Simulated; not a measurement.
# From HSE06 to G0W0: CsPbCl3 (Pm-3m)

How far does one-shot GW move the HSE06 gap of CsPbCl3 (Pm-3m)?

Calculated with the unnamed code; HSE06, then G0W0 on it, plane waves, PAW.

### Step 1. The structure

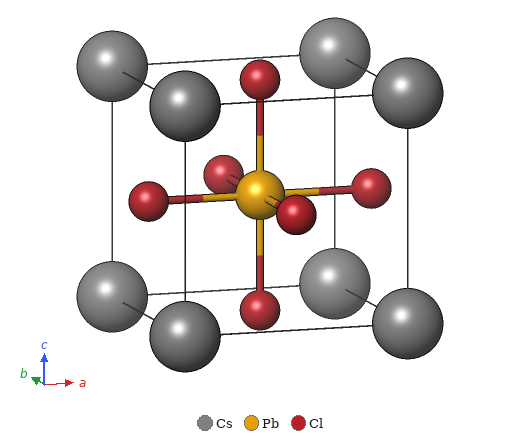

Start, viewed slightly off an axis; caesium grey, lead orange, chlorine red. Some periodic images of atoms are drawn too.

The cell and positions come from the Crystallography Open Database and are kept as given unless a step says otherwise. Spin-orbit coupling is left out unless a step names it. The default PAW set here is soft_2. Its files were made with PBE.

### Step 2. The starting point: HSE06

HSE06 mixes in a quarter of exact exchange at short range.

This step: DFT, HSE06, plane waves, PAW.

The input, input.yaml:

```yaml
crystal:
  lattice:
    - [5.605, 0.0, 0.0]
    - [0.0, 5.605, 0.0]
    - [0.0, 0.0, 5.605]
  atoms:
    - { symbol: Cs, position: [0.0, 0.0, 0.0] }
    - { symbol: Pb, position: [0.5, 0.5, 0.5] }
    - { symbol: Cl, position: [0.5, 0.5, 0.0] }
    - { symbol: Cl, position: [0.0, 0.5, 0.5] }
    - { symbol: Cl, position: [0.5, 0.0, 0.5] }
kpoints:
  mp_grid: { grid: [4, 4, 4] }
  band_path:
    path: [[0.0, 0.0, 0.0], [0.0, 0.5, 0.0], [0.5, 0.5, 0.0], [0.5, 0.5, 0.5]]
    npoints: 1
hamiltonian:
  xc: hse06
scf:
  occupations: { method: fixed }
  n_extra_bands: 5
output:
  forces: true
  stress: true
  eigenvalues: true
```

On the command line:

```bash
> dft run input.yaml --threads 3 --pin off --max-ram 64512MiB --backend cuda --events-out ev --progress --plain --runs-dir out --devices 1 --max-vram 24GiB  # rebuilt from the run's record
```

Numbers of over 12 decimals in the logs are rounded to 6 here.

Output:

```text
Warning: output.stress: scf.convergence.dr2_threshold = 1e-7 eV (the SCF's general default) is looser than the 5e-10 eV advised for a printed stress (1e-10 eV for each atom of the cell: 5). What an SCF threshold leaves in a stress goes as its square root, and in the free energy as the threshold itself, and one threshold admits the most on a small cell: [figures from the program's tests cut] Set scf.convergence.dr2_threshold to 5e-10 eV or tighter. The threshold is an SCF's pass mark: one that does not reach it within its budget of iterations ends unconverged, or closes short of it on a stop that the run arms, and scf.convergence.dr2_threshold's page says what that costs each kind of run
Warning: output.stress: scf.exx.energy_threshold = 1e-6 eV is looser than the 5e-8 eV advised for a stress under a hybrid functional (1e-8 eV for each atom of the cell: 5). Every SCF of the exchange loop can meet its threshold on dr2 while the loop round them stops early: no threshold on dr2 bounds what that leaves in the stress. Set scf.exx.energy_threshold to 5e-8 eV or tighter. The threshold is the loop's pass mark: a loop that does not reach it within its budget of cycles ends unconverged, and scf.exx.energy_threshold's page has the law
scf.n_extra_bands = 5 over 22 filled bands (N_el = 44.0): the run solves 27 bands
GPUs: using 1 of 1 available (devices: 1).
Engine: dft, x86_64-unknown-linux-gnu
Pseudopotentials: kind: paw
Pseudopotential: Cs, paw, valence charge 9, recommended cutoff 420 eV (normal), Cs.paw
Pseudopotential: Pb, paw, valence charge 14, recommended cutoff 420 eV (normal), Pb.paw
Pseudopotential: Cl, paw, valence charge 7, recommended cutoff 420 eV (normal), Cl.paw
Functional definition: HSE06
  parameter a = 0.25
  parameter omega = 0.11/bohr
  exchange = pbe_x - a*pbe_x_sr(omega) + a*exact_x_sr(omega)
  correlation = pbe_c
davidson cushion auto → on  (no smearing: the cushion is to keep the highest requested band from converging to the state above it; pin scf.eigensolver.cushion to override)
device memory: the entry about to start is reckoned to put 1.1 GiB on a device that reports 69.4 GiB free (of which the cap on the GPU budget leaves the run 24.0 GiB)
GPU FFT provider: cuFFT
GPU libraries: cuBLAS 13.8.1, cuFFT 12.4.0, cuSOLVER 12.3.2
Crystal: 5 atoms, lattice volume = 176.087 Å³
Basis set: ecut = 420 eV, 3407 PW (Γ), exchange–correlation on 80×80×80 points (8 copies of the dense FFT grid, shifted against one another)
Bands: 27, of which v1, the nominal top of the filled ones, is band 22 counted from 1 (21 counted from 0)
Symmetry: 48 space group operations
Space group: Pm-3m (ITA 221), of the structure as read, at distance tolerance 5.6e-5 Å
k-points: 10 of 64
Non-local potential: Cs, projectors of the file, l = 0: 3, l = 1: 2, l = 2: 2, l = 3: 2
Non-local potential: Pb, projectors of the file, l = 0: 2, l = 1: 2, l = 2: 2, l = 3: 2
Non-local potential: Cl, projectors of the file, l = 0: 2, l = 1: 2, l = 2: 2
PAW form: soft (Blöchl's): semilocal exchange-correlation on the pseudo side does not see the compensation charge
PAW frozen core: Cs, regenerated for the run's functional, and the local potential with it (the file was generated under x = pbe(κ = 0.804, μ = 0.219515), c = pbe(β = 0.066725))
PAW frozen core: Pb, regenerated for the run's functional, and the local potential with it (the file was generated under x = pbe(κ = 0.804, μ = 0.219515), c = pbe(β = 0.066725))
PAW frozen core: Cl, regenerated for the run's functional, and the local potential with it (the file was generated under x = pbe(κ = 0.804, μ = 0.219515), c = pbe(β = 0.066725))
PAW one-centre angular grid: Cs, 194 points (default); XC on 96 Gauss nodes
PAW one-centre angular grid: Pb, 590 points (default); XC on 64 Gauss nodes
PAW one-centre angular grid: Cl, 110 points (default); XC on 64 Gauss nodes
Initial density: superposition of atomic densities (neutral atoms: chi_scale 0, normalization atom), corrected by the library's trained network
Initial wavefunctions: pseudopotential atomic-orbital guess
GPU buffer pool allocated for 64000 grid points (all kernels)
GPU transforms: local potential and band sums: pruned to the plane-wave sphere, on 40×40×40
Functional: x = pbe(κ = 0.804, μ = 0.219515), c = pbe(β = 0.066725), warm-up for x = pbe(κ = 0.804, μ = 0.219515) + 0.25 (exact − pbe) at short range (hse, ω = 0.207870 Å⁻¹), c = pbe(β = 0.066725); HSE06 as pw.x's `hse` composes it (authors' and Libxc's form: `xc: wpbeh`)
SCF iter   1: F=—  HF=-20823.249869 eV  |F-HF|=—  |Δ(HF+E_count)|=         —  Δρ=5.42e-4  dr2=3.81e-4  ethr=1.77e-3  ⟨swp⟩=14.2  Hψ=1309  notcnv=0
preconditioner: auto → none  [insulator: Δε(μ)=1.927 eV  Ē_g=13.260 eV  n_scr=26 (ndim 8)  ℏωp=18.1 eV  f_vac=0.062]
SCF iter   2: F=-20823.252370 eV  HF=-20823.252331 eV  |F-HF|=3.85e-5  |Δ(HF+E_count)|=   2.46e-3  Δρ=1.88e-4  dr2=4.70e-5  ethr=8.66e-7  ⟨swp⟩=8.2  Hψ=1370  notcnv=0  defer=39
SCF 1 stopped early in 2 iterations: F = -20823.252370 eV  dr2 = 4.70e-5
  greatest PAW one-centre occupation: 0.982 electrons in one spin orbital (limit 2), on the Pb atom at site 1 (counted from 0), in its partial waves of l = 2
device memory: the entry about to start is reckoned to put 1.5 GiB (of the 1.6 GiB reckoned in all, the device holds 0.1 GiB already) on a device that reports 69.3 GiB free (of which the cap on the GPU budget leaves the run 23.9 GiB)
GPU FFT provider: cuFFT
GPU libraries: cuBLAS 13.8.1, cuFFT 12.4.0, cuSOLVER 12.3.2
Initial density: handed on by an earlier stage of this run
Initial wavefunctions: those handed on with the density
GPU buffer pool allocated for 64000 grid points (all kernels)
GPU transforms: local potential and band sums: pruned to the plane-wave sphere, on 40×40×40
Functional: x = pbe(κ = 0.804, μ = 0.219515) + 0.25 (exact − pbe) at short range (hse, ω = 0.207870 Å⁻¹), c = pbe(β = 0.066725); HSE06 as pw.x's `hse` composes it (authors' and Libxc's form: `xc: wpbeh`)
Exchange kernel: α = 0.2500, screened, ω = 0.2079 Å⁻¹, Wigner–Seitz truncation, v(0) = 1046.5266 eV·Å³, q-mesh 4×4×4, nearest image of the exchange supercell L = 22.42 Å, pair-density grid 25×25×25, without the augmentation charges, whose exchange is taken in its separable form by FFT convolution over the k-point mesh (sized by the pseudopotential files, 40×40×40 at the most), smooth part of the exact exchange by density-matrix convolution in up to 6.09 GiB of GPU memory as planned if the GPU has room (build and FFT work areas not counted)
Frozen-core exchange: fock
SCF iter   1: F=—  HF=-20833.959143 eV  |F-HF|=—  |Δ(HF+E_count)|=         —  Δρ=3.81e-3  dr2=2.13e-2  ethr=1.07e-6  ⟨swp⟩=8.4  Hψ=1520  notcnv=0
preconditioner: auto → none  [insulator: Δε(μ)=2.597 eV  Ē_g=15.059 eV  n_scr=26 (ndim 8)  ℏωp=18.1 eV  f_vac=0.062]
SCF iter   2: F=—  HF=-20833.951963 eV  |F-HF|=—  |Δ(HF+E_count)|=   7.18e-3  Δρ=1.47e-3  dr2=3.07e-3  ethr=1.07e-6  ⟨swp⟩=4.8  Hψ=1028  notcnv=0
SCF iter   3: F=—  HF=-20833.958371 eV  |F-HF|=—  |Δ(HF+E_count)|=   6.41e-3  Δρ=5.64e-4  dr2=6.75e-4  ethr=1.07e-6  ⟨swp⟩=4.4  Hψ=909  notcnv=0
iter 4 solved again at ethr=1.30e-8 eV; its pass at ethr=1.07e-6 eV (dr2=5.73e-6 eV) is discarded
SCF iter   4: F=—  HF=-20833.958158 eV  |F-HF|=—  |Δ(HF+E_count)|=   2.12e-4  Δρ=7.43e-5  dr2=1.29e-5  ethr=1.30e-8  ⟨swp⟩=4.8  Hψ=1557  notcnv=0
SCF iter   5: F=-20833.958218 eV  HF=-20833.958222 eV  |F-HF|=3.54e-6  |Δ(HF+E_count)|=   6.33e-5  Δρ=4.77e-5  dr2=6.56e-6  ethr=1.30e-8  ⟨swp⟩=4.7  Hψ=907  notcnv=0  defer=1
SCF 2 stopped early in 5 iterations: F = -20833.958218 eV  dr2 = 6.56e-6
  greatest PAW one-centre occupation: 0.983 electrons in one spin orbital (limit 2), on the Pb atom at site 1 (counted from 0), in its partial waves of l = 2
hybrid outer 1: dexx = +7.829e-3 eV, tail = 3.06e-5 eV
GPU FFT provider: cuFFT
GPU libraries: cuBLAS 13.8.1, cuFFT 12.4.0, cuSOLVER 12.3.2
GPU buffer pool allocated for 64000 grid points (all kernels)
GPU transforms: local potential and band sums: pruned to the plane-wave sphere, on 40×40×40
Exchange kernel: α = 0.2500, screened, ω = 0.2079 Å⁻¹, Wigner–Seitz truncation, v(0) = 1046.5266 eV·Å³, q-mesh 4×4×4, nearest image of the exchange supercell L = 22.42 Å, pair-density grid 25×25×25, without the augmentation charges, whose exchange is taken in its separable form by FFT convolution over the k-point mesh (sized by the pseudopotential files, 40×40×40 at the most), smooth part of the exact exchange by density-matrix convolution in up to 6.09 GiB of GPU memory as planned if the GPU has room (build and FFT work areas not counted)
Frozen-core exchange: fock
SCF iter   1: F=—  HF=-20833.958087 eV  |F-HF|=—  |Δ(HF+E_count)|=         —  Δρ=2.47e-5  dr2=7.66e-7  ethr=3.48e-7  ⟨swp⟩=2.4  Hψ=604  notcnv=0
preconditioner: auto → none  [insulator: Δε(μ)=2.599 eV  Ē_g=15.046 eV  n_scr=26 (ndim 8)  ℏωp=18.1 eV  f_vac=0.064]
SCF iter   2: F=—  HF=-20833.958088 eV  |F-HF|=—  |Δ(HF+E_count)|=   3.42e-7  Δρ=8.62e-6  dr2=1.24e-7  ethr=1.64e-9  ⟨swp⟩=5.4  Hψ=1036  notcnv=0
SCF iter   3: F=—  HF=-20833.958088 eV  |F-HF|=—  |Δ(HF+E_count)|=   3.62e-7  Δρ=4.62e-6  dr2=4.64e-8  ethr=1.50e-10  ⟨swp⟩=5.0  Hψ=908  notcnv=0  defer=1
SCF iter   4: F=-20833.958088 eV  HF=-20833.958088 eV  |F-HF|=1.12e-9  |Δ(HF+E_count)|=   1.30e-8  Δρ=1.53e-6  dr2=1.60e-9  ethr=9.66e-11  ⟨swp⟩=3.0  Hψ=715  notcnv=0
SCF 3 converged in 4 iterations: F = -20833.958088 eV  dr2 = 1.60e-9
  Residual-converged pass: ⟨swp⟩=3.0  Hψ=691  notcnv=0  max |occ|·‖R‖ = 2.4e-6 eV (tolerance 2.4e-6 eV)  dr2=1.58e-9  dr2_onsite=2.37e-10  max |Δocc| = 0.0e0
hybrid outer 2: dexx = +3.843e-7 eV, tail = 8.70e-9 eV, Δε = 2.66e-3 eV (about 6.41e-5 eV left of the loop's levels)
device memory: the entry about to start is reckoned to put 0.7 GiB on a device that reports 66.8 GiB free (of which the cap on the GPU budget leaves the run 24.0 GiB)
NSCF: frozen V_eff on 4 k-points
hybrid SCF converged: 2 outer / 9 inner (+2 warm-up), last move |dexx| = 3.84e-7 eV, tail = 8.70e-9 eV
Stability not checked: this state was not tested for a lower state beside it, because the functional holds exact exchange (a hybrid, or Hartree-Fock), whose exchange loop this test does not read (fock_operator; see scf.lower_state_search)
Free energy (F): -20833.958088 eV
Frozen-core exchange: fock
Harris-Foulkes:  -20833.958088 eV  (|F-HF|=1.12e-9)
Internal energy: -20833.958088 eV  (E = F + TS)
E sigma→0 (E₀):  -20833.958088 eV
Fermi energy:    3.714883 eV
--- Per-component energies (eV) ---
  E_band       = -297.990252
  E_kinetic    = 912.762078
  E_local      = -2667.595352  (includes V_loc(G=0)·N_el)
  E_nonlocal   = 465.388220
  E_hartree    = 1012.903699
  E_xc         = -575.207332
  E_vxc        = -501.073232  (∫ρ·V_xc dr)
  E_exx        = -93.488681  (= α·E_x^exact, valence–valence)
  E_paw        = -17508.361396  (= ΣΔE_a)
  E_vpaw       = -346.302134  (= ΣTr[D̂ρ^β])
  E_aug_tail   = 0.000317  (compensation charges beyond the density's cutoff)
  E_ewald      = -2380.199303
  E_core_change = -0.160339  (= ΣΔE_core)
  E_smearing   = -0.000000  (= −TS)
  E_closure    = 0.000003  (closes the sum)
  Σ components = -20833.958088   (vs F -20833.958088, Δ=0.00e0)
--- Forces (eV/Å), atoms counted from 1 ---
  atom   1  Cs    -0.00000000     0.00000000     0.00000000
  atom   2  Pb    -0.00000000    -0.00000000    -0.00000000
  atom   3  Cl     0.00000000     0.00000000    -0.00000000
  atom   4  Cl    -0.00000000    -0.00000000     0.00000000
  atom   5  Cl     0.00000000     0.00000000     0.00000000
  max |Σ_I F_I| component: 5.18e-27 eV/Å
--- Stress (GPa, compression-positive) ---
        1.415558       0.000000      -0.000000
        0.000000       1.415558       0.000000
        0.000000       0.000000       1.415558
  P = ⅓ Tr σ = 1.4156 GPa (14.156 kbar)
--- Band table (eV; the first three rows and the last of 10) ---
  k-point 0: bands = [... 18 lower, 0.4673, 0.6038, 0.6038, 0.6038, 7.7665, 8.7123, 8.7123, 9.6819, ... 1 higher]
  k-point 1: bands = [... 18 lower, 0.4171, 0.5425, 0.5425, 0.8043, 8.2901, 9.1067, 9.1372, 9.3549, ... 1 higher]
  k-point 2: bands = [... 18 lower, 0.3666, 0.4803, 0.4803, 1.7452, 7.4625, 9.1536, 9.6724, 9.9242, ... 1 higher]
  k-point 9: bands = [... 18 lower, 0.9303, 0.9303, 0.9303, 3.7149, 6.3139, 6.3139, 6.3139, 9.5846, ... 1 higher]
```

It took 23 s on 1 × NVIDIA H100 80GB HBM3 (shared by 3 runs) with 3 threads of AMD EPYC 7R13 (Zen 3), shared host; peak memory 3.2 GiB.

Reading the cycles: dr2 is the Hartree energy of the density residual (eV), the measure of convergence; HF is the Harris–Foulkes estimate of the energy, which meets the free energy F at convergence.

Numbers from this step:

```yaml
gap: 2.599 eV
valence_top_at: R
conduction_bottom_at: R
least_direct_gap: 2.599 eV
exact_exchange_fraction: 0.25
```

Over mesh and listed points the gap is 2.599 eV, direct, at k = (0.500, 0.500, 0.500). The program's warnings for this run: stress exchange threshold loose; stress scf threshold loose.

(Continued in part 2 of 2.)

[Paths, hosts, dates, memory and timing lines, banners, echoed tables and standing remarks are left out of the program output.]

[Logs are printed without paths, hosts, clocks, repeated set-up lines and the standing remarks that a program may print on its own settings, such as how far it seeks lower states.]

[Runs of the session that timed out or met a known fault of the program may be left out.]

[Cells called generated may have been cut or substituted from an entry of the Crystallography Open Database or the Materials Project.]

[Hosts, paths, dates, database ids (printed as entryN), source tags and the programs' standing remarks are cut or masked in the printed files.]

[Where an RPA ε∞ is given, it is that of the G0W0 mesh and is not shown converged in it. Names of k-points follow the symmetry that the program found, which can be lower than the space group named. Band edges on a path are those of the sampled points; other points can move an edge, and change direct to indirect where valleys lie close.]

[Hybrid gaps are those of their k-mesh and are not shown converged in it.]
